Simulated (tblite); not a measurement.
Dissociation calculation, with input and output: AlPH3F3

System: AlPH3F3 (Al(PF3)H3).
Method: IPEA1-xTB, U-SCC (tblite 0.8.0).

The geometry comes from this level: GFN2-xTB.

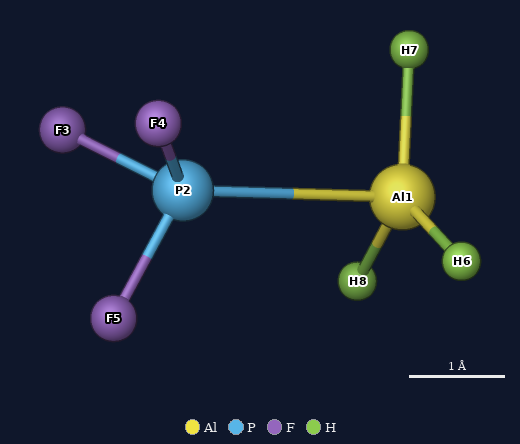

Figure 1. The input geometry (ball-and-stick view, seen at a tilt; atoms are numbered from 1 in the order of the input). Sticks mark near contacts.

**Input file (run.py)**
```python
import json
import numpy as np
from tblite.interface import Calculator
from tblite.interface import symbols_to_numbers

symbols = list(map(str, np.loadtxt("geom.xyz", skiprows=2, usecols=0, dtype=str, ndmin=1)))
numbers = np.array(symbols_to_numbers(symbols))
positions = np.loadtxt("geom.xyz", skiprows=2, usecols=(1, 2, 3), ndmin=2) / 0.529177210903

def run(atoms, charge, uhf):
    tb = Calculator("IPEA1-xTB", numbers[atoms], positions[atoms], charge=charge, uhf=uhf)
    tb.set("verbosity", 0)
    tb.add("spin-polarization", 1.0)
    return tb.singlepoint()

res = run(list(range(len(numbers))), 0, 0)
a, b = [0, 1, 2, 3, 4, 6, 7], [5]  # atoms on either side of the bond
channels = [[0, 1, 0, 1], [1, 0, -1, 0]]  # charge and unpaired electrons of a, then of b
print(f"whole molecule: E = {res.get('energy'):.8f} Eh")
print("fragment a:", " ".join(symbols[i] for i in a), "  fragment b:", " ".join(symbols[i] for i in b))
de = []
for qa, na, qb, nb in channels:
    ea, eb = run(a, qa, na).get("energy"), run(b, qb, nb).get("energy")
    de.append(float(ea + eb - res.get("energy")))
    print(f"a({qa:+d}, {na}) + b({qb:+d}, {nb}): E(a) = {ea:.6f}, E(b) = {eb:.6f} Eh, snapping energy {de[-1] * 2625.4996:.3f} kJ/mol")
out = {k: np.asarray(res.get(k)).tolist() for k in ("energy", "gradient", "charges", "dipole", "orbital-energies", "orbital-occupations")}
out.update(symbols=symbols, positions=(positions * 0.529177210903).tolist(), snap=de)
json.dump(out, open("results.json", "w"))
```

**File geom.xyz**
```
8
start geometry
Al    -0.001780     0.003780    -1.548500
P     -0.017700     0.006600     0.985310
F     -1.336360     0.090620     1.859070
F      0.760270     1.107170     1.813670
F      0.593410    -1.216990     1.778500
H      1.559130    -0.035690    -1.607090
H     -0.745240     1.372760    -1.645700
H     -0.811720    -1.328260    -1.635260
```

Launch command:
```bash
python run.py
```

**Output**
```
whole molecule: E = -21.82907022 Eh
fragment a: Al P F F F H H   fragment b: H
a(+0, 1) + b(+0, 1): E(a) = -21.196669, E(b) = -0.422487 Eh, snapping energy 551.130 kJ/mol
a(+1, 0) + b(-1, 0): E(a) = -20.779454, E(b) = -0.620929 Eh, snapping energy 1125.519 kJ/mol
```

**Summary**

- outcome: converged
- total energy: −21.829070 hartree
- basis functions: 39
- largest force: 1.162 eV/Å
- HOMO: −12.33 eV
- LUMO: −8.06 eV
- dipole moment: 0.30 D
- hardware: 1 thread of Intel Xeon @ 2.50GHz (Skylake/Cascade Lake), 189 GiB of memory available, shared host
- peak memory: 0.068 GiB

Timing: the tblite run behind this (8 atoms in its input) took 0.43 s of wall time on one thread of Intel Xeon at 2.5 GHz (Skylake/Cascade Lake). The machine was shared with other jobs, which can slow a run.
